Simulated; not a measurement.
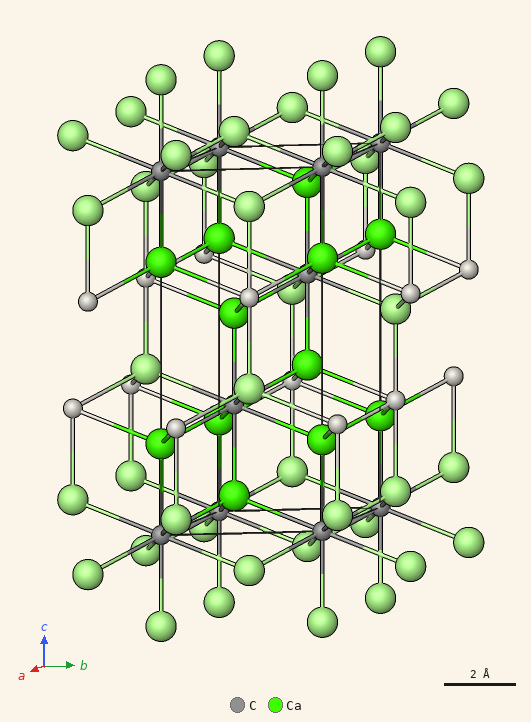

This ball-and-stick model is shown slightly off an axis. Atoms at the boundary of the conventional unit cell (the box) are drawn once for each face, edge or corner they touch. Atoms outside the box are added where they are bonded to one inside, in fainter colours.

Ca2C, space group R-3m (No. 166), a = 4.614 Å, b = 4.614 Å, c = 10.406 Å, α = 90.00°, β = 90.00°, γ = 120.00°. The initial geometry was a structure type filled with these elements by a generator (whether the compound takes this form wasn't checked). The cell was then strained or its atoms displaced on purpose. A calculation with the program used it as input.

This one geometry was computed with an electronic-structure code (DFT, plane waves, PAW) at three levels of theory: PBE, HSE06 and r2SCAN. It was relaxed with r2SCAN and then strained.

### How does the band gap change with the level of theory?

PBE: a gap of 0.18 eV, direct; r2SCAN: a gap of 0.37 eV, direct; HSE06: a gap of 0.77 eV, direct.

### Collect the results in a table.

| level | cutoff (eV) | k-mesh of the run's cell | gap (eV) | pressure (GPa) |
| --- | --- | --- | --- | --- |
| PBE | 420 | 8×8×8 | 0.18 | -1.2 |
| HSE06 | 420 | 6×6×6 | 0.77 | -1.7 |
| r2SCAN | 500 | 8×8×8 | 0.37 | -2.0 |

Gaps are taken on the k-mesh, the band path or extra points of each run.

Wall times with 3 atoms in the input: PBE single point, 1.6 s; r2SCAN single point, 3.9 s; HSE06 single point, 40 s. They ran on 4 threads (processor not recorded). Launch command: `dft run input.yaml --threads 4 --pin off --max-ram 3686MiB --backend cpu --events-out ev --progress --plain --runs-dir out`. This isn't a like-for-like benchmark. The program was a development build.
